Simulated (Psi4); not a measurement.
**C3H8S (1-propanethiol) at PBE0/def2-SVP**

What is the energy change on altering one bond length of C3H8S (1-propanethiol) at PBE0/def2-SVP? The job is set up through an ASE script.

The calculation is run with Psi4 1.11.

1 further run of the same task is left out (set aside as unsound or not needed).

### Step 1. The molecule

C3H8S: 12 atoms, total charge 0, spin state singlet. SMILES: `CCCS`. Geometry: relaxed at PBE0-D4/def2-TZVP. This is one conformer, not always the lowest.

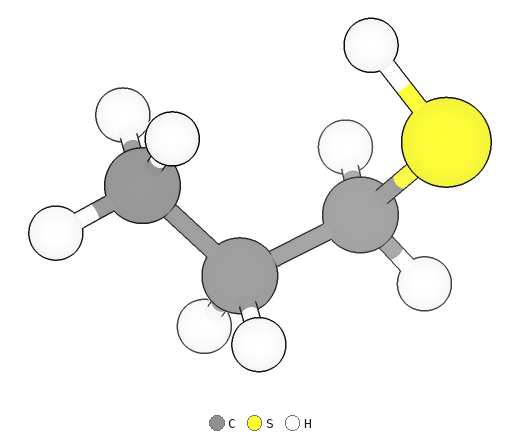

The structure, seen from a chosen angle (carbon grey, sulfur yellow, hydrogen white).

### Step 2. The energy at PBE0/def2-SVP

Contents of c3h8s.xyz:

```xyz
12
C3H8S
C     -1.283300    -0.379200    -0.272800
C      0.045200    -0.724800     0.373600
C      1.180600     0.206600    -0.015700
S      1.010700     1.918500     0.559900
H     -1.199600    -0.359800    -1.363700
H     -1.640700     0.599300     0.056300
H     -2.049500    -1.112000    -0.012100
H      0.337600    -1.742000     0.086700
H     -0.058900    -0.723300     1.462800
H      2.117600    -0.129200     0.434600
H      1.332400     0.212800    -1.097800
H      0.025600     2.287900    -0.272500
```

Contents of run_ase.py:

```python
import numpy as np
from ase.calculators.psi4 import Psi4
from ase.io import read

a = read('c3h8s.xyz')
calc = Psi4(atoms=a, method='pbe0', basis='def2-SVP', memory='1600MB', num_threads=1, charge=0, multiplicity=1, label='calc')
calc.psi4.set_options({'puream': True, 'e_convergence': 1e-09, 'd_convergence': 1e-08, 'scf_type': 'pk', 'dft_radial_points': 99, 'dft_spherical_points': 590})
a.calc = calc

print(f'energy: {a.get_potential_energy():.6f} eV')
```

On the command line:

```console
$ python run_ase.py
```

calc.dat:

```text
[...]
  Running in c1 symmetry.
[...]
  Nuclear repulsion =  167.166507708797212
[...]
  Multiplicity = 1
[...]
  Nalpha       = 21
  Nbeta        = 21
[...]
    Number of basis functions: 100
[...]
   @RKS iter   1:  -516.52424133664999   -1.01335e-01   7.39237e-03 ADIIS/DIIS
[...]
   @RKS iter  11:  -516.82818721289357   -8.18545e-12   6.85215e-09 DIIS
[...]
    Orbital Energies [Eh]
    ---------------------
    Doubly Occupied:
       1A    -88.991232     2A    -10.261190     3A    -10.235324
       4A    -10.225740     5A     -7.992539     6A     -5.934970
       7A     -5.931413     8A     -5.924572     9A     -0.831577
      10A     -0.754208    11A     -0.674110    12A     -0.591403
      13A     -0.488325    14A     -0.469859    15A     -0.428098
      16A     -0.420045    17A     -0.373249    18A     -0.359125
      19A     -0.352743    20A     -0.328006    21A     -0.243089
[...]
  @RKS Final Energy:  -516.82818721289357
   => Energetics <=
    Nuclear Repulsion Energy =            167.1665077087972122
    One-Electron Energy =               -1040.3562405429327100
    Two-Electron Energy =                 390.1735141431234979
    DFT Exchange-Correlation Energy =     -33.8119685218815818
    Empirical Dispersion Energy =           0.0000000000000000
    VV10 Nonlocal Energy =                  0.0000000000000000
    Total Energy =                       -516.8281872128935674
[...]
 Multipole Moments:
 ------------------------------------------------------------------------------------
     Multipole            Electronic (a.u.)      Nuclear  (a.u.)        Total (a.u.)
 ------------------------------------------------------------------------------------
 L = 1.  Multiply by 2.5417464519 to convert [e a0] to [Debye]
 Dipole X            :          3.8401726           -4.0548080           -0.2146355
 Dipole Y            :          5.2927439           -5.7643896           -0.4716457
 Dipole Z            :          2.0776072           -2.4493915           -0.3717844
 Magnitude           :                                                    0.6377630
[...]
```

The script printed:

```text
energy: -14063.611311 eV
```

Wall time 28 s (1 thread of Intel Xeon Platinum 8488C (Sapphire Rapids), shared host); peak memory 0.78 GiB.

### Step 3. The distorted shape: energy and forces at PBE0/def2-SVP

Contents of c3h8s.xyz:

```xyz
12
C3H8S
C     -1.325149    -0.388900     0.272633
C      0.003351    -0.734500     0.919033
C      1.138751     0.196900     0.529733
S      0.968851     1.908800     1.105333
H     -1.199600    -0.359800    -1.363700
H     -1.682549     0.589600     0.601733
H     -2.091349    -1.121700     0.533333
H      0.295751    -1.751700     0.632133
H     -0.100749    -0.733000     2.008233
H      2.075751    -0.138900     0.980033
H      1.290551     0.203100    -0.552367
H     -0.016249     2.278200     0.272933
```

Contents of c3h8s_ase.py:

```python
import numpy as np
from ase.calculators.psi4 import Psi4
from ase.io import read

atoms = read('c3h8s.xyz')
calc = Psi4(atoms=atoms, method='pbe0', basis='def2-SVP', memory='1600MB', num_threads=1, charge=0, multiplicity=1, label='calc')
calc.psi4.set_options({'puream': True, 'e_convergence': 1e-09, 'd_convergence': 1e-08, 'scf_type': 'pk', 'dft_radial_points': 99, 'dft_spherical_points': 590})
atoms.calc = calc

forces = atoms.get_forces()
print(f'energy: {atoms.get_potential_energy():.6f} eV')
print('forces / eV A^-1')
print(np.round(forces, 5))
```

On the command line:

```console
$ python c3h8s_ase.py
```

calc.dat:

```text
[...]
  Running in c1 symmetry.
[...]
  Nuclear repulsion =  165.495092088764380
[...]
  Multiplicity = 1
[...]
  Nalpha       = 21
  Nbeta        = 21
[...]
    Number of basis functions: 100
[...]
   @RKS iter   1:  -516.40961527892762   -1.55383e-01   7.61025e-03 DIIS/ADIIS
[...]
   @RKS iter  12:  -516.75510248898149   -9.09495e-13   1.52887e-09 DIIS
[...]
  @RKS Final Energy:  -516.75510248898149
   => Energetics <=
    Nuclear Repulsion Energy =            165.4950920887643804
    One-Electron Energy =               -1036.8902026513774217
    Two-Electron Energy =                 388.3487878711383132
    DFT Exchange-Correlation Energy =     -33.7087797975067787
    Empirical Dispersion Energy =           0.0000000000000000
    VV10 Nonlocal Energy =                  0.0000000000000000
    Total Energy =                       -516.7551024889814926
[...]
 Multipole Moments:
 ------------------------------------------------------------------------------------
     Multipole            Electronic (a.u.)      Nuclear  (a.u.)        Total (a.u.)
 ------------------------------------------------------------------------------------
 L = 1.  Multiply by 2.5417464519 to convert [e a0] to [Debye]
 Dipole X            :          3.8439529           -4.0197506           -0.1757977
 Dipole Y            :          5.2798009           -5.7562638           -0.4764629
 Dipole Z            :          2.7904383           -2.9063072           -0.1158690
 Magnitude           :                                                    0.5209101
[...]
  -Total Gradient:
     Atom            X                  Y                   Z
    ------   -----------------  -----------------  -----------------
       1       -0.013547762808     0.002625754908     0.064032735161
       2        0.000593076832    -0.003626472988     0.018550240584
       3        0.002643697681    -0.001151258681    -0.003784739106
       4       -0.002744193903    -0.002325394018    -0.004401227245
       5        0.007458920807     0.001075817266    -0.089813360947
       6        0.001066456114    -0.007273279288     0.006989293868
       7        0.004326054395     0.005025786095     0.007610587793
       8       -0.000978485484     0.004802733300     0.000525447328
       9        0.003287119857    -0.000932147268    -0.006461309426
      10       -0.004943412178     0.001777019586    -0.002391438320
      11       -0.000164530705     0.001085677657     0.005856454045
      12        0.002999173643    -0.001083545408     0.003286256160
[...]
```

Standard output:

```text
energy: -14061.622574 eV
forces / eV A^-1
[[ 0.69665 -0.13502 -3.2927 ]
 [-0.0305   0.18648 -0.95389]
 [-0.13594  0.0592   0.19462]
 [ 0.14111  0.11958  0.22632]
 [-0.38355 -0.05532  4.61839]
 [-0.05484  0.37401 -0.3594 ]
 [-0.22245 -0.25844 -0.39135]
 [ 0.05032 -0.24697 -0.02702]
 [-0.16903  0.04793  0.33225]
 [ 0.2542  -0.09138  0.12297]
 [ 0.00846 -0.05583 -0.30115]
 [-0.15422  0.05572 -0.16899]]
```

Run time: 37 s. Hardware: 1 thread of Intel Xeon Platinum 8488C (Sapphire Rapids), shared host; peak memory 0.78 GiB.

### Step 4. Results

At PBE0/def2-SVP:

```
                                                         quantity          value
                                        first shape: total energy  -516.82819 Eh
                                       first shape: dipole moment         1.62 D
                                         first shape: HOMO energy       -6.61 eV
                                         first shape: LUMO energy        1.14 eV
                                       first shape: HOMO–LUMO gap        7.76 eV
                                    distorted shape: total energy  -516.75510 Eh
                                   distorted shape: dipole moment         1.32 D
                                     distorted shape: HOMO energy       -6.67 eV
                                     distorted shape: LUMO energy        0.02 eV
                                   distorted shape: HOMO–LUMO gap        6.69 eV
                        distorted shape: largest force on an atom     4.635 eV/Å
energy change with the C1–H5 bond stretched from 1.094 to 1.641 Å       1.989 eV
```

What this shows: With the C1–H5 bond stretched from 1.094 to 1.641 Å the energy rises by 1.99 eV (46 kcal/mol). The first shape isn't relaxed at this level, so the change isn't measured from a minimum.
